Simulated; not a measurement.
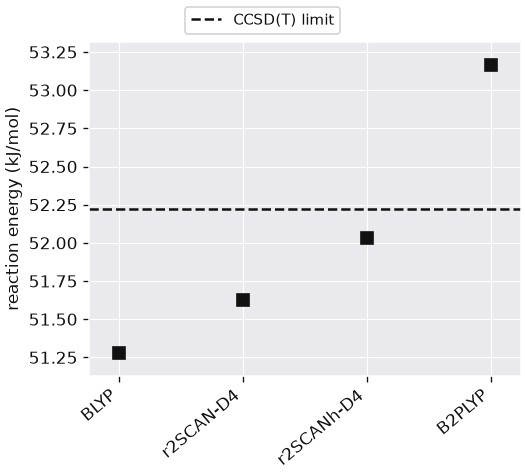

Electronic reaction energy of Si₂H₄O₂ClF (O[SiH](F)O[SiH2]Cl) + C₂H₇N (CCN) → C₂H₈ClNSi (CCN[SiH2]Cl) + SiH₃O₂F (O[SiH](O)F) (SMILES in brackets) at several levels (functionals in def2-TZVPP unless a basis is named), isolated molecules at PBE0-D4 triple-zeta geometries, minima by their frequencies, no zero-point or thermal terms. The line is frozen-core CCSD(T) at the basis limit (MP2 extrapolated from triple and quadruple zeta, plus CCSD(T) less MP2 in a smaller set). B2PLYP holds a correlation term that converges slowly with the basis, so part of the distance to the limit is basis error. No dispersion term is added to BLYP and B2PLYP.

What range do the values span, the line included?

Answer. From 51.3 kJ/mol (BLYP) to 53.2 kJ/mol (B2PLYP).

Give the values.

Answer.
```tsv
level	kJ/mol	less CCSD(T) limit
BLYP	51.3	−0.9
r2SCAN-D4	51.6	−0.6
r2SCANh-D4	52.0	−0.2
B2PLYP	53.2	0.9
CCSD(T) limit	52.2	0.0
```

Known limits of this run: one conformer of each flexible molecule.
